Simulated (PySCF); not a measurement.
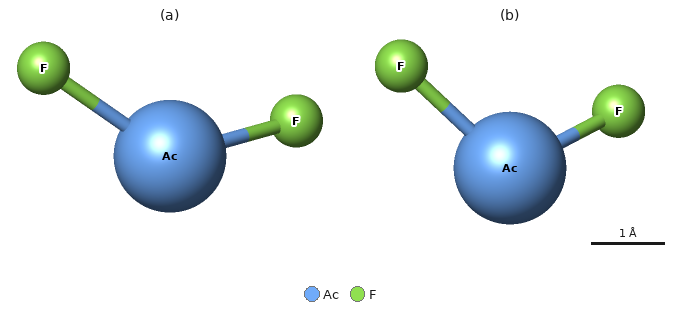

The structure of AcF2 (charge +1) before (left) and after (right) a relaxation, at one scale.

A ball-and-stick model, seen at a tilt.

Computed with PySCF 2.14.0, RKS PBE0, Ac Stuttgart RSC 1997 with ECP60, F def2-SVP; non-relativistic Hamiltonian with scalar-relativistic core potentials; density fitting. Settings: symmetry kept (C2v).

Summarise the run.

Answer. The largest moves after the best rigid fit, 0.30 Å, are those of F atoms. Largest moves by element: F 0.30 Å, Ac 0.18 Å. Near-neighbour distances that change, for instance: Ac–F 2.227 → 2.104 Å. Among the angles between lasting bonds that change: F–Ac–F 131.8° → 112.3°. Over 7 geometry steps the energy falls by 33.8 kJ/mol. The largest force component goes from 2.1 to 0.00096 eV/Å.

Time and hardware: the PySCF run behind this (3 atoms in its input) took 40 s of wall time on 2 threads of Arm Neoverse V1. The host was shared, so the time is rough.
